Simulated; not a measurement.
CH$_{7}$GeNO$_{2}$

The calculation's input:

```
crystal:
  periodic: [false, false, false]
  atoms:
    - { symbol: "N", position_ang: [-1.7084, -0.6971, 1.1665] }
    - { symbol: Ge, position_ang: [-0.1983, -0.8159, 0.1495] }
    - { symbol: O, position_ang: [1.0922, -1.4179, 1.1811] }
    - { symbol: C, position_ang: [0.367, 0.937, -0.5736] }
    - { symbol: O, position_ang: [1.4563, 0.7907, -1.3558] }
    - { symbol: H, position_ang: [-1.5694, 0.0824, 1.8876] }
    - { symbol: H, position_ang: [-2.4553, -0.2488, 0.5232] }
    - { symbol: H, position_ang: [-0.3925, -1.789, -1.0225] }
    - { symbol: H, position_ang: [1.8907, -1.5416, 0.62] }
    - { symbol: H, position_ang: [0.4698, 1.629, 0.298] }
    - { symbol: H, position_ang: [-0.5534, 1.3005, -1.1787] }
    - { symbol: H, position_ang: [1.6782, 1.7154, -1.6613] }
basis:
  gaussian: { orbitals: def2-SVP }
hamiltonian:
  xc: pbe
  dispersion: d4
relax:
  f_tol: 0.02
  max_steps: 50
output:
  orbitals: {}
```

Launched as:

```sh
dft run input.yaml --threads 2 --pin off --max-ram 3072MiB --backend cpu --events-out ev --progress --plain --runs-dir out
```

The fields are those of the relaxed geometry.

Computed with an electronic-structure code, RKS PBE-D4/def2-SVP.

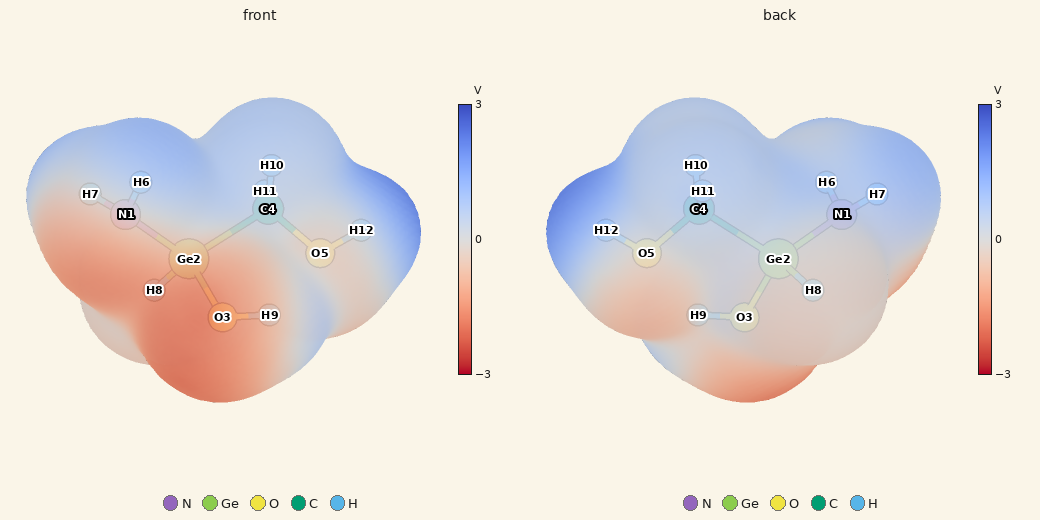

Figure 1. The electrostatic potential painted on the density surface at 0.001 e/bohr³, seen from the front and from behind; red is negative and blue positive.

Describe the electrostatic potential map.

Answer. The most negative region (about −1.9 V) lies over O3, the most positive (about +2.0 V) over H12. O3 is a likely acceptor of a hydrogen bond.

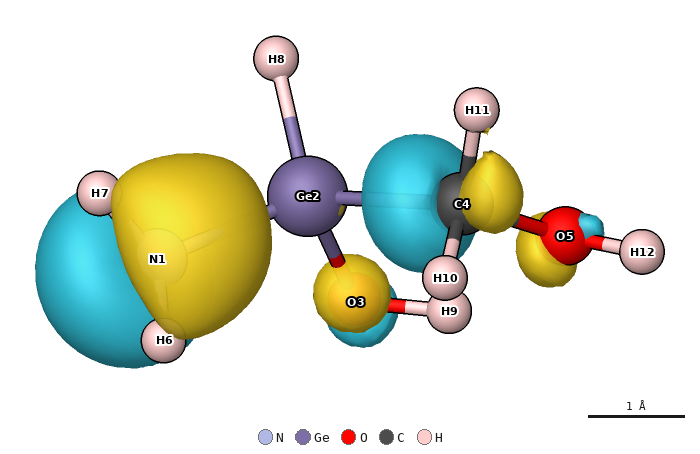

Figure 2. The HOMO at ±0.15 Å⁻³ᐟ² (yellow and cyan are the two phases), seen from one side.

Describe this orbital and give its energy.

Answer. By Hirshfeld shares it lies mainly on N1 (about 60 %), Ge2 (about 10 %) and C4 (about 10 %). Its energy is −5.49 eV.

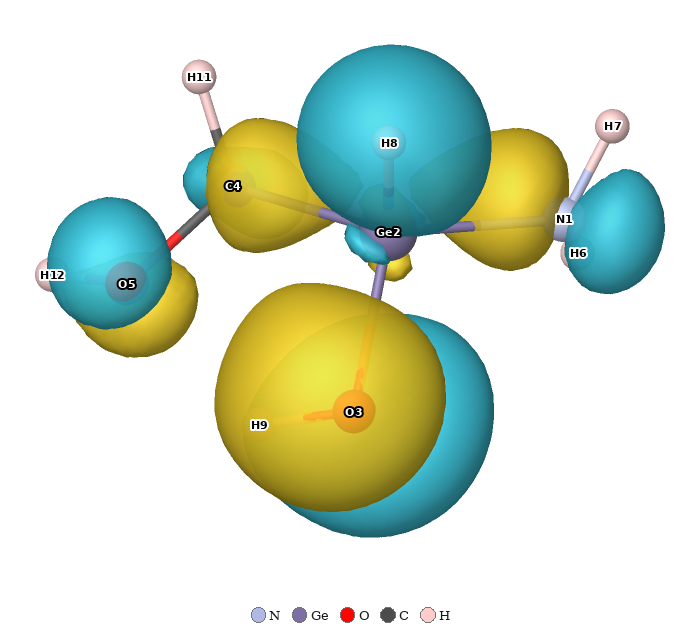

Figure 3. The HOMO−1 at ±0.08 Å⁻³ᐟ² (yellow and cyan are the two phases), seen at an oblique angle.

Describe this orbital and give its energy.

Answer. It lies mainly on O3 (about 65 %), Ge2 (about 10 %) and H8 (about 5 %); largely a lone pair of O3. Its energy is −6.03 eV.

The PBE-D4/def2-SVP relaxation behind this (12 atoms in its input) took 19 s on 2 threads of Intel Xeon 6975P-C (Granite Rapids), with a peak memory of 0.18 GiB. The host was shared, and the program was a development build.
